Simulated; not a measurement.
# How CsPt (hypothetical, P-6m2) expands on warming, part 2 of 4

Aim: the lattice, expansion, heat capacity and bulk modulus of CsPt (hypothetical) as it warms. The crystal structure is hypothetical: it was made by swapping elements on a known structure type.

DFT PBE, scalar-relativistic, plane waves, PAW.

So far. Step 2 (A first coarse run): The start is under -4.1 GPa at this level and looks like a metal on this mesh.

### 4. A second relaxation

The relaxation is run once more from where the first one ended, as the script does after a large change of volume or of the gap, with mesh and occupations reviewed.

The input, input.yaml:

```yaml
crystal:
  lattice:
    - [3.4389274949, 0.0, 0.0]
    - [-1.7194637475, 2.9781985724, 0.0]
    - [0.0, 0.0, 5.5788223735]
  atoms:
    - { symbol: Cs, position: [0.0, 0.0, 0.5] }
    - { symbol: Pt, position: [0.6666666667, 0.3333333333, 0.0] }
kpoints:
  mp_grid: { grid: [15, 15, 8] }
hamiltonian:
  xc: pbe
scf:
  occupations: { method: gaussian, width: 0.1 }
output:
  forces: true
  stress: true
  eigenvalues: true
  write_density: true
  write_potential: true
  elf: true
  volumetric_format: npy
relax:
  adjacent_minimum: "off"
  f_tol: 0.005
  max_steps: 80
  cell: { stress_tol: 0.05 }
```

Run with:

```console
dft run input.yaml --threads 4 --pin off --max-ram 8192MiB --backend cpu --events-out ev --progress --plain --runs-dir out
```

Numbers of over 12 decimals in the logs are rounded to 6 here.

The program printed:

```text
[...]
Crystal: 2 atoms, lattice volume = 57.137 Å³
Basis set: ecut = 420 eV, 1099 PW (Γ), exchange–correlation on 48×48×80 points (8 copies of the dense FFT grid, shifted against one another)
Bands: 18, of which v1, the nominal top of the filled ones, is band 14 counted from 1 (13 counted from 0)
Symmetry: 12 space group operations
[...]
k-points: 135 of 1800 (time reversal used)
[...]
SCF iter   1: F=—  HF=-18192.416979 eV  |F-HF|=—  |Δ(HF+E_count)|=         —  Δρ=1.83e-3  dr2=1.78e-3  ethr=1.77e-3  ⟨swp⟩=5.9  Hψ=12569  notcnv=0
[...]
SCF iter   8: F=-18192.417925 eV  HF=-18192.417925 eV  |F-HF|=4.98e-9  |Δ(HF+E_count)|=   5.84e-8  Δρ=2.41e-6  dr2=1.01e-8  ethr=3.70e-10  ⟨swp⟩=9.1  Hψ=14429  notcnv=0
the search or the solves at the SCF's close seem to have found levels that the self-consistency loop had missed (the run counts 1). By its estimate they hold under 1e-12 electrons; where the run keeps them, the occupations were computed again with them
SCF 1 converged in 8 iterations: F = -18192.417925 eV  dr2 = 1.01e-8
[...]
relax step   1: F+E_penalty+E_count = -18192.41792491 eV  Δ(F+E_penalty+E_count) = +0.000e0 eV  max|allowed force component| = 4.395e-17 eV/Å  Δτ_max = 0.0000 Å  P = -0.031 GPa  Ω = 57.137 Å³  (8 SCF iters, dr2 threshold 1.00e-7 eV, accepted)
[...]
SCF iter   1: F=—  HF=-18192.417925 eV  |F-HF|=—  |Δ(HF+E_count)|=         —  Δρ=2.46e-6  dr2=8.09e-9  ethr=1.19e-6  ⟨swp⟩=2.7  Hψ=18217  notcnv=0
eigensolver tolerance schedule: the retry pair's looser diagonalisation over-reported the residual by 39640.06 of it (diagonalisation noise at an unbounded share of the residual, at the tolerance the schedule requests for it); recorded, not acted on — ethr = c·dr2/N_el stays at c = 1.0e-1
[...]
SCF iter   2: F=—  HF=-18192.417925 eV  |F-HF|=—  |Δ(HF+E_count)|=   4.38e-8  Δρ=1.75e-6  dr2=5.79e-9  ethr=3.00e-11  ⟨swp⟩=3.1  Hψ=5398  notcnv=0
[...]
SCF iter   6: F=-18192.417925 eV  HF=-18192.417925 eV  |F-HF|=7.28e-12  |Δ(HF+E_count)|=  2.55e-11  Δρ=6.34e-8  dr2=4.57e-12  ethr=1.00e-12  ⟨swp⟩=4.0  Hψ=11025  notcnv=0
SCF 2 converged in 6 iterations: F = -18192.417925 eV  dr2 = 4.57e-12
relax step   2: F+E_penalty+E_count = -18192.41792491 eV  Δ(F+E_penalty+E_count) = -5.068e-9 eV  max|allowed force component| = 5.089e-17 eV/Å  Δτ_max = 0.0000 Å  P = -0.031 GPa  Ω = 57.137 Å³  stress off target by 4.77e-2 GPa  SCF on the basis re-selected at this cell (its energy is not comparable with the rows above)  (6 SCF iters)
basis re-selected at this cell: Δ(F+E_penalty+E_count) = -5.068e-9 eV, ΔP = +0.000 GPa vs the last step (what re-selecting the basis moved, of the pressure what is left beyond the Pulay correction that the steps carried, after the strain that the cell walked since its last selection, with what the two solves' SCF thresholds leave and, on support functions, any second-order correction that the steps lacked; it is no m [...]
SCF converged after 6 iterations
Free energy (F): -18192.417925 eV
[...]
Internal energy: -18192.411743 eV  (E = F + TS)
E sigma→0 (E₀):  -18192.414834 eV
Entropy (-TS):   -0.006182 eV (-3.091 meV/atom)
Fermi energy:    11.284835 eV
[...]
--- Stress (GPa, compression-positive) ---
       -0.047707      -0.000000       0.000000
       -0.000000      -0.047707       0.000000
        0.000000       0.000000       0.001850
  P = ⅓ Tr σ = -0.0312 GPa (-0.312 kbar)
--- Band table (eV; the first three rows and the last of 135) ---
  k-point 0: bands = [... 10 lower, 9.9259, 9.9259, 10.4751, 10.4751, 13.8742, 16.0608, 16.3419, 16.3419]
  k-point 1: bands = [... 10 lower, 9.9194, 9.9194, 10.4782, 10.4782, 13.8083, 15.6742, 16.3779, 16.3779]
  k-point 2: bands = [... 10 lower, 9.9047, 9.9047, 10.4844, 10.4844, 13.5380, 14.8716, 16.4715, 16.4715]
  k-point 134: bands = [... 10 lower, 9.7450, 9.8700, 10.0926, 12.3636, 13.5221, 16.3327, 16.9197, 17.1040]
--- Relaxed structure (1 steps of the walk, 1 accepted, 1 SCFs on fresh bases) ---
[...]
cell:  # Å, volume = 57.1372 Å³
    - [3.438927, 2.8867452724515978e-11, 0.0]
    - [-1.719464, 2.978199, 0.0]
    - [0.0, 0.0, 5.5788223735]
  atoms:
    - { symbol: Cs, position: [-2.7755575615628914e-17, 0.0, 0.5] }
    - { symbol: Pt, position: [0.666667, 0.333333, 0.0] }
```

Run time: 5.1 s. Hardware: 4 threads of Intel Xeon 6975P-C (Granite Rapids), shared host; peak memory 0.57 GiB.

Little changed from the start: no atom moved by 0.005 Å and no cell edge by 0.1 %.

Numbers from this step:

| Quantity | Value |
| --- | --- |
| pressure | -0.03119 GPa |

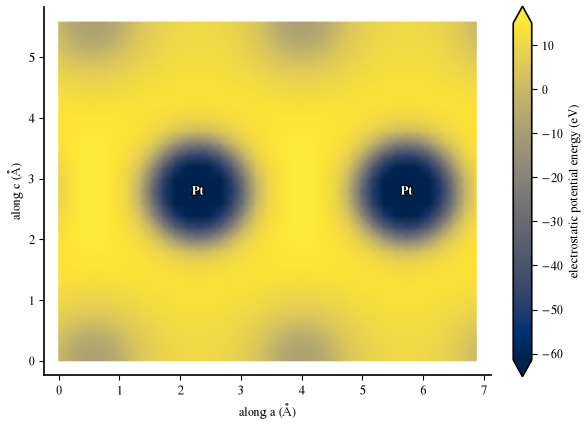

Electrostatic potential energy in the ac plane at fractional y = 0.333, with atoms of Pt within 0.2 Å of it. With pseudopotentials it is smooth inside the atoms' cores, unlike the true potential. The map starts off the cell's origin, so that atoms lie inside it.

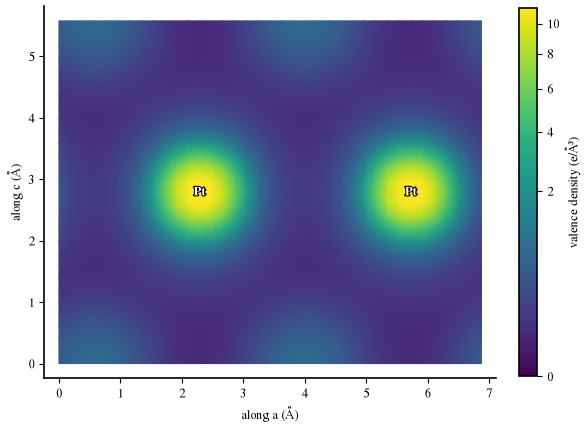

Valence density in the ac plane at fractional y = 0.333, with atoms of Pt within 0.2 Å of it. It is the smooth field of the valence electrons, not physical close to the nuclei. The map starts off the cell's origin, so that atoms lie inside it. The colour scale is stretched toward low values.

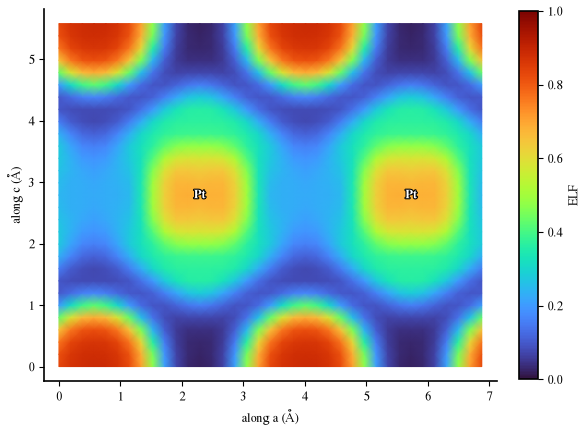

ELF in the ac plane at fractional y = 0.333, with atoms of Pt within 0.2 Å of it. It is the smooth field of the valence electrons, not physical close to the nuclei. The map starts off the cell's origin, so that atoms lie inside it.

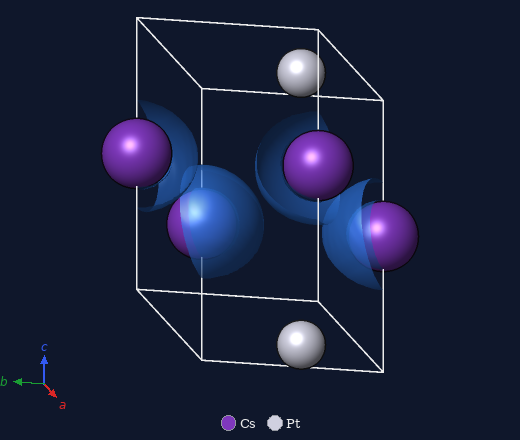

Surface of ELF = 0.81.

### 5. Tight relaxation

The thresholds are tightened for a last relaxation ahead of the phonons, and where mesh or smearing change with them the cell follows.

input.yaml, the sections that differ from step 4:

```yaml
scf:
  occupations: { method: methfessel_paxton, width: 0.15 }
output:
  forces: true
  stress: true
  eigenvalues: true
relax:
  adjacent_minimum: "off"
  f_tol: 0.001
  max_steps: 60
  cell: { stress_tol: 0.01 }
# crystal, kpoints, hamiltonian: as in step 4
```

The program printed:

```text
[...]
Crystal: 2 atoms, lattice volume = 57.137 Å³
Basis set: ecut = 420 eV, 1099 PW (Γ), exchange–correlation on 48×48×80 points (8 copies of the dense FFT grid, shifted against one another)
Bands: 18, of which v1, the nominal top of the filled ones, is band 14 counted from 1 (13 counted from 0)
Symmetry: 12 space group operations
[...]
k-point 134: bands = [... 10 lower, 9.7666, 9.8914, 10.1151, 12.3951, 13.5464, 16.3664, 16.9512, 17.1372]
--- Relaxed structure (3 steps of the walk, 3 accepted, 1 SCFs on fresh bases) ---
[...]
cell:  # Å, volume = 57.0496 Å³
    - [3.436060, 2.8843384206368104e-11, 0.0]
    - [-1.718030, 2.975715, 0.0]
    - [0.0, 0.0, 5.579568]
  atoms:
    - { symbol: Cs, position: [-2.775557561562892e-17, 0, 0.500000] }
    - { symbol: Pt, position: [0.666667, 0.333333, 0.0] }
[key lines of the parts left out:]
SCF converged after 6 iterations
Free energy (F): -18192.415570 eV
Fermi energy:    11.307616 eV
P = ⅓ Tr σ = -0.0000 GPa (-0.000 kbar)
```

It took 7.2 s on 4 threads; peak memory 0.56 GiB.

Little changed from the start: no atom moved by 0.005 Å and no cell edge by 0.1 %.

Numbers from this step:

* pressure: -1.00e-5 GPa
* volume per atom: 28.52 Å³

The residual pressure is -1.0e-5 GPa, small enough for phonons.

### 6. An input with a fault

This input was changed on purpose, to see how the program answers.

The cell differs from the one that the last finished run ended in (a 3.436 → 3.780 Å, b 3.436 → 3.780 Å, c 5.580 → 6.138 Å).

The input, input.yaml:

```yaml
crystal:
  lattice:
    - [3.7796662518, 0.0, 0.0]
    - [-1.8898331259, 3.2732869919, 0.0]
    - [0.0, 0.0, 6.137525084]
  atoms:
    - { symbol: Cs, position: [0.0, 0.0, 0.5] }
    - { symbol: Pt, position: [0.6666666667, 0.3333333333, 0.0] }
kpoints:
  mp_grid: { grid: [16, 16, 8] }
hamiltonian:
  xc: pbe
scf:
  occupations: { method: methfessel_paxton, width: 0.15 }
  max_iter: 50
output:
  eigenvalues: true
phonons:
  method: dfpt
  qmesh: [2, 2, 2]
  thermal_expansion: {}
```

The program printed:

```text
The last accepted step is kept in <dir> (removed where the run ends without a failure and the disk answers)
Engine: dft, x86_64-unknown-linux-gnu
Pseudopotentials: kind: paw
Pseudopotential: Cs, paw, valence charge 9, recommended cutoff 420 eV (normal), Cs.paw
Pseudopotential: Pt, paw, valence charge 18, recommended cutoff 420 eV (normal), Pt.paw
Functional definition: PBE
  parameter kappa = 0.804
  parameter beta = 0.066725
  exchange = pbe_x(kappa = kappa, mu = beta*pi^2/3)
  correlation = pbe_c(beta = beta)
Crystal: 2 atoms, lattice volume = 75.933 Å³
Basis set: ecut = 487.2 eV, 1811 PW (Γ), exchange–correlation on 60×60×90 points (8 copies of the dense FFT grid, shifted against one another)
Bands: 18, of which v1, the nominal top of the filled ones, is band 14 counted from 1 (13 counted from 0)
Symmetry: 12 space group operations
Space group: P-6m2 (ITA 187), of the structure as read, at distance tolerance 4.2e-5 Å
k-points: 150 of 2048 (time reversal used)
Non-local potential: Cs, projectors of the file, l = 0: 3, l = 1: 2, l = 2: 2, l = 3: 2
Non-local potential: Pt, projectors of the file, l = 0: 3, l = 1: 2, l = 2: 2, l = 3: 1
PAW form: soft (Blöchl's): semilocal exchange-correlation on the pseudo side does not see the compensation charge
PAW one-centre angular grid: Cs, 194 points (default); XC on 64 Gauss nodes
PAW one-centre angular grid: Pt, 590 points (default); XC on 64 Gauss nodes
Initial density: superposition of atomic densities (neutral atoms: chi_scale 0, normalization atom), corrected by the library's trained network
Initial wavefunctions: pseudopotential atomic-orbital guess
Functional: x = pbe(κ = 0.804, μ = 0.219515), c = pbe(β = 0.066725)
SCF iter   1: F=—  HF=-18192.069259 eV  |F-HF|=—  |Δ(HF+E_count)|=         —  Δρ=3.45e-3  dr2=1.66e-2  ethr=1.77e-3  ⟨swp⟩=5.8  Hψ=14029  notcnv=0
preconditioner: auto → Resta (q_TF=auto, 2.296 Å⁻¹)  ε∞=6.9  [insulator: Δε(μ)=0.223 eV  Ē_g=7.255 eV  σ=0.150 eV  W_gap=0.94  n_scr=22 (ndim 8)  ℏωp=17.6 eV  f_vac=0.000  D(μ)=0.15/eV (n_scr^D=0)  ε∞_Penn≈6.9]
SCF iter   2: F=—  HF=-18192.068365 eV  |F-HF|=—  |Δ(HF+E_count)|=   8.94e-4  S|Δr|=    0.00e0  Δρ=1.56e-3  dr2=3.95e-3  ethr=6.15e-5  ⟨swp⟩=1.0  Hψ=3909  notcnv=0
SCF iter   3: F=—  HF=-18192.068007 eV  |F-HF|=—  |Δ(HF+E_count)|=   3.58e-4  S|Δr|=    0.00e0  Δρ=4.96e-4  dr2=8.50e-4  ethr=1.46e-5  ⟨swp⟩=1.1  Hψ=2752  notcnv=0
SCF iter   4: F=—  HF=-18192.067876 eV  |F-HF|=—  |Δ(HF+E_count)|=   1.31e-4  S|Δr|=    0.00e0  Δρ=1.31e-4  dr2=7.87e-5  ethr=3.15e-6  ⟨swp⟩=2.1  Hψ=3085  notcnv=0
SCF iter   5: F=—  HF=-18192.067859 eV  |F-HF|=—  |Δ(HF+E_count)|=   1.74e-5  S|Δr|=    0.00e0  Δρ=5.36e-5  dr2=3.37e-6  ethr=2.91e-7  ⟨swp⟩=2.1  Hψ=3654  notcnv=0
[...]
E_paw        = -14521.901154  (= ΣΔE_a)
  E_vpaw       = -311.196097  (= ΣTr[D̂ρ^β])
  E_aug_tail   = 0.000189  (compensation charges beyond the density's cutoff)
  E_ewald      = -2351.694910
  E_smearing   = 0.006357  (= −TS)
  E_closure    = -0.000000  (closes the sum)
  Σ components = -18192.067861   (vs F -18192.067861, Δ=0.00e0)
--- Forces (eV/Å), atoms counted from 1 ---
  atom   1  Cs    -0.00000000    -0.00000000    -0.00000000
  atom   2  Pt     0.00000000    -0.00000000    -0.00000000
  max |Σ_I F_I| component: 3.47e-17 eV/Å
--- Stress (GPa, compression-positive) ---
       -2.991322      -0.000000      -0.000000
        0.000000      -2.991322      -0.000000
       -0.000000      -0.000000      -7.267589
  P = ⅓ Tr σ = -4.4167 GPa (-44.167 kbar)
--- Band table (eV; the first three rows and the last of 150) ---
  k-point 0: bands = [... 10 lower, 6.8039, 6.8039, 7.1409, 7.1409, 9.4800, 11.1312, 12.1212, 12.1212]
  k-point 1: bands = [... 10 lower, 6.8013, 6.8013, 7.1414, 7.1414, 9.3284, 11.0054, 12.1436, 12.1436]
  k-point 2: bands = [... 10 lower, 6.7952, 6.7952, 7.1423, 7.1423, 8.8868, 10.7767, 12.2005, 12.2005]
  k-point 149: bands = [... 10 lower, 6.7365, 6.7575, 6.9229, 8.4166, 10.0031, 11.2383, 12.0955, 12.3569]
── thermal expansion: 5 new cells, 5 in all ──
thermal expansion: relaxation of cell 2
thermal expansion: relaxation of cell 3
thermal expansion: relaxation of cell 4
thermal expansion: relaxation of cell 5
── thermal expansion: 5 new cells, 10 in all ──
thermal expansion: relaxation of cell 6
thermal expansion: relaxation of cell 7
thermal expansion: relaxation of cell 8
thermal expansion: relaxation of cell 9
[...]
── thermal expansion: 5 new cells, 15 in all ──
[...]
── thermal expansion: 5 new cells, 20 in all ──
[...]
── thermal expansion: 5 new cells, 25 in all ──
[...]
thermal expansion: relaxation of cell 23
thermal expansion: relaxation of cell 24
thermal expansion: relaxation of cell 25
── thermal expansion: 3 new cells, 28 in all ──
thermal expansion: relaxation of cell 26
thermal expansion: lower-state search of cell 26
thermal expansion: electrons of cell 26
thermal expansion: phonons of cell 26
WARN: thermal expansion, phonons of cell 26: eigensolver did not converge (k=25): 1 band(s) unlocked after 20 sweeps at ethr=1.16e-12 eV (storage-precision floor; scheduled 1.00e-12 eV) (lowest unlocked band 17, counted from 0; max residual 2.00e-5 eV among the unlocked bands, 2.00e-5 eV over every band)
WARN: thermal expansion: eigensolver_not_converged in the phonons of 1 cell: 26
this run last wrote the structure of step 1 to <dir>
--- Relaxed structure (1 steps of the walk, 1 accepted, 0 SCFs on fresh bases) ---
  F+E_penalty+E_count = -18192.06786082 eV   max|allowed force component| = 1.041e-17 eV/Å
  atoms:
    - { symbol: Cs, position: [-2.7755575615628914e-17, 0.0, 0.5] }
    - { symbol: Pt, position: [0.666667, 0.333333, 0.0] }
--- Thermal expansion: 28 cells in 6 rounds, 0 GPa ---
  no lower state was reached at cell 26; its state was not examined: fill_not_monotonic
  not told: in the phonons of cell 26: cancelled by the caller ahead of an NSCF pass
  eigensolver_not_converged in the phonons of 1 cell: 26
Error: SIGTERM received: cancelled by the caller ahead of an NSCF pass
[key lines of the parts left out:]
SCF converged after 10 iterations
Free energy (F): -18192.067861 eV
Fermi energy:    7.690212 eV
```

Run time: 3.6 min. Hardware: 4 threads; peak memory 1.5 GiB.

The run was cut off at the time limit after its SCF cycle had converged; no result of it is taken.

The program's message: “cancelled by the caller ahead of an NSCF pass”

The fault put into the input: a lattice 10 % too large as the start.

[end of part 2 of 4]

[Logs are printed without paths, hosts, clocks, repeated set-up lines and the standing remarks that a program may print on its own settings, such as how far it seeks lower states.]

[Hosts, paths, dates, database ids (printed as entryN), source tags and the programs' standing remarks are cut or masked in the printed files.]

[A step with changed settings may run another functional than the one named; its input shows which.]

[Pressures of single members of a volume series are the stress at the run's cutoff; with an incomplete basis they can lie off −dE/dV of the same runs, and they are not shown converged.]
